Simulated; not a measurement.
```csv
atom,x (Å),y (Å),z (Å)
C,0.5078,-0.0341,-1.0389
Cl,-1.0434,0.8558,-0.8027
Cl,0.8288,-1.0839,0.3925
F,0.8677,1.9217,1.5719
Ge,-0.4484,0.8589,1.9084
H,1.3184,0.6977,-1.1209
H,0.4079,-0.6748,-1.9222
```

Geometry: B3LYP-D3(BJ)/def2-SVP.

The calculation used isolated molecule in a Gaussian basis; Kohn-Sham density functional theory, functional PBE0.

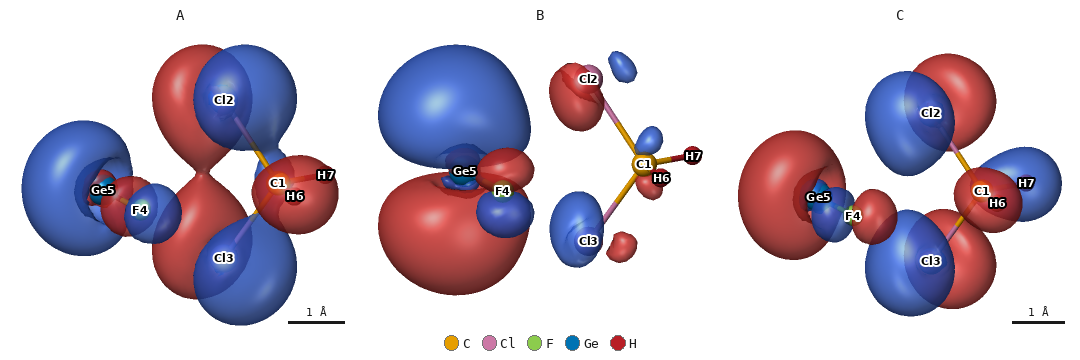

CH$_{2}$Cl$_{2}$FGe (charge +1). Three frontier orbitals at ±0.1 Å⁻³ᐟ² (blue and red are the two phases), in no order.

### Order the three orbitals by energy and name them.

A is the HOMO−1 (−14.61 eV). By Hirshfeld shares it lies mainly on Cl2 (about 30 %), Cl3 (about 30 %), Ge5 (about 20 %) and C1 (about 5 %). C is the HOMO (−14.25 eV). By Hirshfeld shares it lies mainly on Cl2 (about 30 %), Cl3 (about 30 %), Ge5 (about 25 %) and C1 (about 10 %). B is the LUMO (−7.82 eV). It lies mainly on Ge5 (about 80 %).

### What is the HOMO–LUMO gap?

6.43 eV between the orbital energies.

The run behind this (7 atoms in its input) needed 6.6 s (wall time) on 2 threads of Intel Xeon 6975P-C (Granite Rapids). Command: `dft run input.yaml --threads 2 --pin off --max-ram 4350MiB --events-out events.jsonl --progress --plain --runs-dir runs`. The host was shared, so the time is rough. The program was a development build.
